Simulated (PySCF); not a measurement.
# C3H8OP2: a tour of settings, part 2 of 2

PySCF 2.14.0. Atoms count from 0. The steps go on from the part before.

## (6) Shielding tensors: B3LYP/pcSseg-1

Job settings and geometry (Å):

```
{"job": {"kind": "nmr", "xc": "B3LYP", "basis": "pcSseg-1", "pop": true, "scf": {"conv": 1e-15, "max_cycle": 76}}, "charge": 0, "multiplicity": 1}
C      2.128773     0.399198     0.230508
C      1.013666    -0.568129     0.506948
O      1.096649    -1.503806     1.259044
P     -0.542664    -0.278665    -0.469409
C     -1.685271    -1.293869     0.565484
P     -0.970324     1.689104     0.361167
H      2.170800     0.620850    -0.834493
H      1.921014     1.327140     0.766746
H      3.078052    -0.003305     0.577409
H     -1.540525    -1.082232     1.623668
H     -1.467908    -2.343599     0.377031
H     -2.713863    -1.083252     0.275281
H     -0.303006     2.351862    -0.666204
H     -2.186070     1.768228    -0.315322
```

Method: GIAO B3LYP/pcSseg-1 NMR shielding, non-relativistic, gas phase.

Log:

```text
final grid: 111664 points
cycle   1  E = -876.9049935107  dE =  6.244e-01  |g| = 8.501e-01  |ddm| = 3.371e+00
cycle   2  E = -876.2182975125  dE =  6.867e-01  |g| = 1.994e+00  |ddm| = 3.466e+00
cycle   3  E = -877.0401786568  dE = -8.219e-01  |g| = 2.031e-01  |ddm| = 3.002e+00
cycle   4  E = -877.0488614827  dE = -8.683e-03  |g| = 9.096e-02  |ddm| = 2.618e-01
cycle   5  E = -877.0507383933  dE = -1.877e-03  |g| = 1.795e-02  |ddm| = 8.193e-02
cycle   6  E = -877.0508254907  dE = -8.710e-05  |g| = 6.342e-03  |ddm| = 3.042e-02
cycle   7  E = -877.0508344447  dE = -8.954e-06  |g| = 1.554e-03  |ddm| = 7.086e-03
cycle   8  E = -877.0508349394  dE = -4.947e-07  |g| = 4.955e-04  |ddm| = 1.953e-03
cycle   9  E = -877.0508349964  dE = -5.702e-08  |g| = 1.588e-04  |ddm| = 9.734e-04
cycle  10  E = -877.0508350030  dE = -6.620e-09  |g| = 3.924e-05  |ddm| = 2.176e-04
cycle  11  E = -877.0508350034  dE = -3.788e-10  |g| = 1.174e-05  |ddm| = 6.066e-05
cycle  12  E = -877.0508350035  dE = -4.457e-11  |g| = 3.187e-06  |ddm| = 2.202e-05
cycle  13  E = -877.0508350035  dE =  4.547e-13  |g| = 8.221e-07  |ddm| = 6.256e-06
cycle  14  E = -877.0508350035  dE = -9.095e-13  |g| = 3.663e-07  |ddm| = 1.363e-06
cycle  15  E = -877.0508350035  dE =  0.000e+00  |g| = 9.687e-08  |ddm| = 4.231e-07
cycle  16  E = -877.0508350035  dE =  9.095e-13  |g| = 2.855e-08  |ddm| = 2.004e-07
cycle  17  E = -877.0508350035  dE = -4.547e-13  |g| = 1.505e-08  |ddm| = 3.032e-08
cycle  18  E = -877.0508350035  dE =  9.095e-13  |g| = 1.524e-08  |ddm| = 1.333e-08
cycle  19  E = -877.0508350035  dE = -2.274e-12  |g| = 1.234e-08  |ddm| = 3.417e-08
cycle  20  E = -877.0508350035  dE =  4.547e-13  |g| = 7.541e-09  |ddm| = 8.632e-09
cycle  21  E = -877.0508350035  dE = -9.095e-13  |g| = 4.928e-09  |ddm| = 5.550e-09
cycle  22  E = -877.0508350035  dE = -1.137e-12  |g| = 5.957e-09  |ddm| = 4.301e-09
cycle  23  E = -877.0508350035  dE =  2.501e-12  |g| = 3.690e-09  |ddm| = 3.190e-09
cycle  24  E = -877.0508350035  dE =  9.095e-13  |g| = 5.151e-09  |ddm| = 5.450e-09
cycle  25  E = -877.0508350035  dE = -1.137e-12  |g| = 3.369e-09  |ddm| = 7.092e-09
cycle  26  E = -877.0508350035  dE = -2.274e-13  |g| = 3.157e-09  |ddm| = 3.032e-09
cycle  27  E = -877.0508350035  dE = -1.364e-12  |g| = 4.689e-09  |ddm| = 2.763e-09
cycle  28  E = -877.0508350035  dE =  1.364e-12  |g| = 2.545e-09  |ddm| = 3.670e-09
cycle  29  E = -877.0508350035  dE = -2.956e-12  |g| = 2.455e-09  |ddm| = 1.888e-09
cycle  30  E = -877.0508350035  dE =  2.956e-12  |g| = 1.796e-09  |ddm| = 1.299e-09
cycle  31  E = -877.0508350035  dE =  6.821e-13  |g| = 1.257e-09  |ddm| = 1.404e-09
cycle  32  E = -877.0508350035  dE = -2.274e-13  |g| = 1.456e-09  |ddm| = 6.546e-10
cycle  33  E = -877.0508350035  dE =  9.095e-13  |g| = 1.648e-09  |ddm| = 9.780e-10
cycle  34  E = -877.0508350035  dE = -2.046e-12  |g| = 1.494e-09  |ddm| = 8.547e-10
cycle  35  E = -877.0508350035  dE = -2.274e-13  |g| = 1.120e-09  |ddm| = 9.297e-10
cycle  36  E = -877.0508350035  dE =  9.095e-13  |g| = 9.729e-10  |ddm| = 1.168e-09
cycle  37  E = -877.0508350035  dE =  1.364e-12  |g| = 8.823e-10  |ddm| = 5.221e-10
cycle  38  E = -877.0508350035  dE = -4.547e-13  |g| = 9.701e-10  |ddm| = 4.624e-10
cycle  39  E = -877.0508350035  dE = -2.728e-12  |g| = 9.935e-10  |ddm| = 3.512e-10
cycle  40  E = -877.0508350035  dE =  1.364e-12  |g| = 6.895e-10  |ddm| = 4.605e-10
cycle  41  E = -877.0508350035  dE =  2.501e-12  |g| = 3.858e-10  |ddm| = 4.720e-10
cycle  42  E = -877.0508350035  dE = -6.821e-13  |g| = 3.725e-10  |ddm| = 3.831e-10
cycle  43  E = -877.0508350035  dE =  2.274e-13  |g| = 5.054e-10  |ddm| = 2.748e-10
cycle  44  E = -877.0508350035  dE =  6.821e-13  |g| = 5.953e-10  |ddm| = 1.669e-10
cycle  45  E = -877.0508350035  dE = -3.183e-12  |g| = 5.292e-10  |ddm| = 2.540e-10
cycle  46  E = -877.0508350035  dE =  3.638e-12  |g| = 3.645e-10  |ddm| = 2.802e-10
cycle  47  E = -877.0508350035  dE = -1.819e-12  |g| = 1.850e-10  |ddm| = 2.852e-10
cycle  48  E = -877.0508350035  dE = -4.547e-13  |g| = 2.823e-10  |ddm| = 2.159e-10
cycle  49  E = -877.0508350035  dE =  6.821e-13  |g| = 3.670e-10  |ddm| = 8.976e-11
cycle  50  E = -877.0508350035  dE =  2.274e-13  |g| = 3.322e-10  |ddm| = 9.165e-11
cycle  51  E = -877.0508350035  dE =  0.000e+00  |g| = 2.388e-10  |ddm| = 1.389e-10
converged SCF energy = -877.0508350035

GIAO shielding tensors (ppm)
atom      isotropic    diamagn.    paramagn.     s11        s22        s33       span
  0 C      148.772     252.927    -104.155    127.060    135.175    184.083     57.023
  1 C      -50.293     255.153    -305.446   -145.065    -94.710     88.897    233.962
  2 O     -400.894     400.593    -801.487  -1111.759   -431.337    340.415   1452.174
  3 P      352.301     969.477    -617.176    218.962    316.637    521.305    302.343
  4 C      169.865     252.829     -82.964    161.478    168.117    180.001     18.524
  5 P      506.597     967.774    -461.178    418.347    527.483    573.960    155.613
  6 H       29.467      31.135      -1.668     25.703     30.204     32.494      6.791
  7 H       29.452      30.518      -1.066     25.491     30.963     31.902      6.410
  8 H       29.822      28.538       1.284     26.390     27.816     35.260      8.870
  9 H       30.420      31.750      -1.329     26.455     28.802     36.005      9.550
 10 H       30.218      30.935      -0.717     25.855     26.949     37.849     11.994
 11 H       31.161      30.765       0.396     26.510     28.973     37.999     11.489
 12 H       29.080      31.125      -2.045     24.410     27.014     35.817     11.407
 13 H       29.530      30.896      -1.366     24.280     27.423     36.887     12.607
```

Wall time 40 s (1 thread of Arm Neoverse V1, shared host); peak memory 0.73 GiB.

Despite a needlessly tight threshold, the SCF converged in 51 cycles.

This run: δ C1 232.2, C0 33.1, C4 12.1, O2 736.6, H12 2.52, H6 2.25 ppm (means over like atoms).

## (7) Comparing the runs: NMR shifts

Isotropic shieldings (ppm) of some atoms, chosen among heavy atoms and hydrogens apart, means over like atoms, with basis size and wall time:

| run | C1 | C4 | H12 | H6 | O2 | P3 | P5 | functions | time |
| --- | --- | --- | --- | --- | --- | --- | --- | --- | --- |
| PBE0/pcSseg-1 | -42.6 | 175.8 | 29.09 | 29.43 | -403.1 | 381.4 | 532.4 | 156 | 22 s |
| wB97X-D/pcSseg-1 | -44.1 | 176.1 | 29.26 | 29.56 | -404.8 | 376.5 | 530.4 | 156 | 21 s |
| X3LYP/pcSseg-1 in chloroform | -56.2 | 170.6 | 29.06 | 29.42 | -368.7 | 350.9 | 510.0 | 156 | 17 s |
| B3LYP/pcSseg-1 | -50.3 | 169.9 | 29.31 | 29.58 | -400.9 | 352.3 | 506.6 | 156 | 40 s |

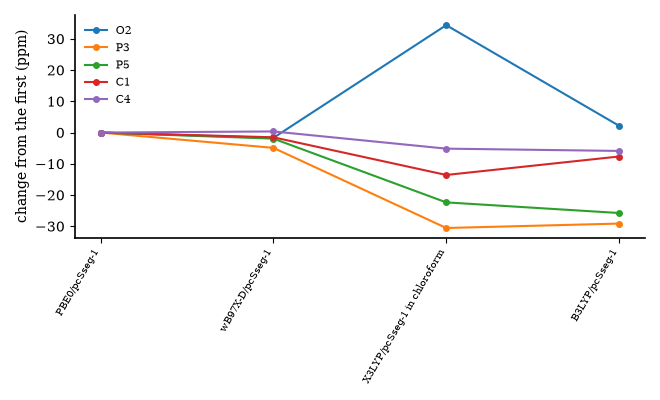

How five of the tabulated atoms move from run to run.

## (8) Outcome

What follows sums up all 2 parts.

```
                                                                  quantity                        value
                                    13C shifts against TMS (PBE0/pcSseg-1)        229.5, 33.2, 11.2 ppm
    1H shifts against TMS (PBE0/pcSseg-1, means over atoms taken as alike)         2.63, 2.29, 1.24 ppm
                                    17O shifts against H2O (PBE0/pcSseg-1)                    739.1 ppm
                                  31P shifts against H3PO4 (PBE0/pcSseg-1)            -63.1, -214.0 ppm
potential on the surface of density 0.002 e/bohr³, 1st and 99th percentile           -1.51 V and 1.02 V
                                           lowest singlet (PBE0/def2-SVPD)  3.77 eV (329 nm), f = 0.008
                                  brightest single state of those computed  state 4, 5.80 eV, f = 0.050
                                                            lowest triplet                      3.15 eV
                                              range of the shielding of O2         -404.8 to -368.7 ppm
```

What this shows: Single values in the summary come from the first sound run of each kind (PBE0/pcSseg-1; PBE0/def2-SVPD), which need not be the best level. At PBE0/pcSseg-1: The largest span, 1470 ppm, is at O2, where the paramagnetic term is -803 ppm. By nearest atom (PBE0/pcSseg-1), the HOMO sits on P3 41 %; O2 20 % and the LUMO on C1 37 %; O2 26 %. The first singlet state (HOMO→LUMO 0.79, HOMO−1→LUMO 0.18) lies at 3.77 eV and is weak; of the 6 states computed, the strongest absorption comes from state 4 at 5.80 eV. The lowest triplet lies 0.62 eV below the lowest singlet (triplets in Tamm-Dancoff, singlets in full TDDFT). Across the 4 runs the shielding of O2 moves most, between -404.8 (wB97X-D/pcSseg-1) and -368.7 ppm (X3LYP/pcSseg-1 in chloroform).
